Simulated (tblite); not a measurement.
```xyz
16
charge 0, multiplicity 1
C     3.1850   -0.0388    0.2543
C     1.9934    0.0952   -0.3015
Ge    0.2985   -0.1359    0.6647
C    -1.1887    1.1844    0.4397
C    -2.1760    0.0227    0.2355
C    -1.2306   -1.1208   -0.1704
H     4.1031    0.0957   -0.2983
H     3.2909   -0.2917    1.2976
H     1.9154    0.3503   -1.3507
H     0.6033   -0.5214    2.1050
H    -1.0681    1.7630   -0.4757
H    -1.4620    1.8702    1.2380
H    -2.9573    0.2306   -0.4971
H    -2.6593   -0.2182    1.1825
H    -1.1211   -1.1739   -1.2532
H    -1.5341   -2.1024    0.1856
```

Work out the structure from the coordinates.

Formula C5H10Ge. SMILES: `C=[CH][GeH]1[CH2]C[CH2]1`. Among its groups: alkene. Coordination, clear cases only: 2 C trigonal planar; 1 C tetrahedral.

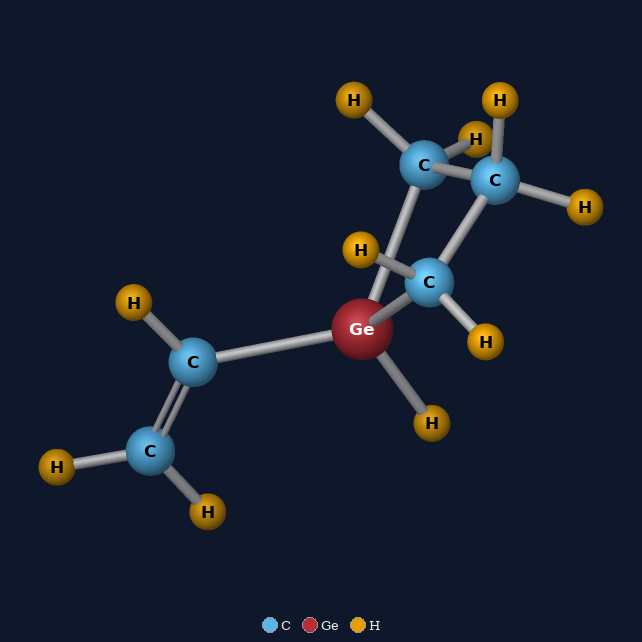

(Drawn from a calculation with tblite.)

Timing: the GFN2-xTB harmonic vibrations run behind this (16 atoms in its input) took 0.46 s (wall time) on one thread of Arm Neoverse V1, with a peak memory of 0.18 GiB. The host was shared, so the time is rough.
